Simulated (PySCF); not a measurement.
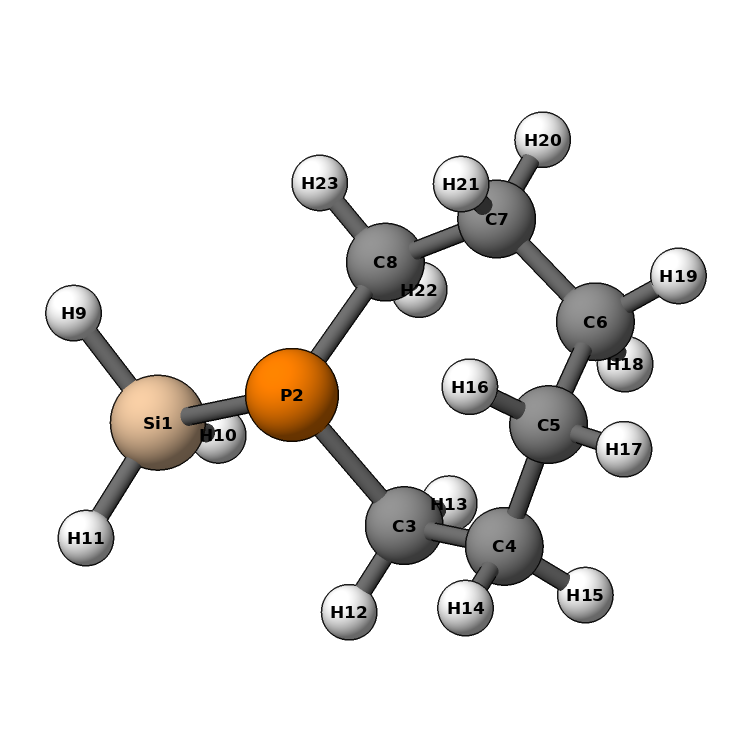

The computed structure is the end point of a GFN2-xTB optimisation. No frequency run is at hand to confirm it as a minimum. Method: GIAO PBE0/pcSseg-1 NMR shielding, non-relativistic, gas phase (PySCF 2.14.0). Principal shieldings σ11 ≤ σ22 ≤ σ33, span Ω = σ33 − σ11, skew κ = 3(σiso − σ22)/Ω.

Give the shielding tensors of the Si atoms.

| atom | σ11 | σ22 | σ33 | σiso | Ω | κ |
| --- | --- | --- | --- | --- | --- | --- |
| Si1 | 374.9 | 410.4 | 478.1 | 421.1 | 103.1 | 0.31 |

Shieldings and span in ppm.

The geometry is semi-empirical. Around P, Si such bond lengths and angles can be off by a tenth of an ångström or more and by several degrees, and values that hang on the shape move with them.

The PBE0/pcSseg-1 NMR shielding run behind this (23 atoms in its input) took 84 s of wall time on one thread of Arm Neoverse N1, with a peak memory of 0.96 GiB. The host was shared with other jobs, which can slow a run.
